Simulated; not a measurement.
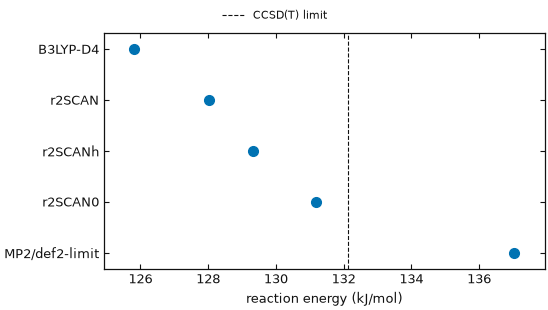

Electronic reaction energy of SnH₄SeO ([OH][SnH2][SeH]) + CH₅FOSi (CO[SiH2]F) → CH₅FOSeSi (F[SiH2]OC[SeH]) + SnH₄O ([OH][SnH3]) (SMILES in brackets) at several levels (functionals in def2-TZVPP unless a basis is named), isolated molecules at PBE0-D4 triple-zeta geometries, minima by their frequencies, no zero-point or thermal terms. The line is frozen-core CCSD(T) at the basis limit (MP2 extrapolated from triple and quadruple zeta, plus CCSD(T) less MP2 in a smaller set). No dispersion term is added to r2SCAN, r2SCANh and r2SCAN0. Core potentials past Kr. The limit lies 10.3 kJ/mol from CCSD(T)/def2-TZVPP, so the line itself is uncertain by a part of that.

What range do the values span, the line included?

From 125.8 kJ/mol (B3LYP-D4) to 137.0 kJ/mol (MP2/def2-limit).

Which level comes closest to the line (CCSD(T) limit), and which misses most?

Closest r2SCAN0 (131.2 kJ/mol), against 132.1 kJ/mol; farthest B3LYP-D4 (125.8 kJ/mol).

Known limits of this run: no scalar relativity up to krypton; outer-core shells are correlated without core-valence functions, which makes the correlated values less sure; spin-orbit coupling is left out, and with Sn it can shift these values; one conformer of each flexible molecule.
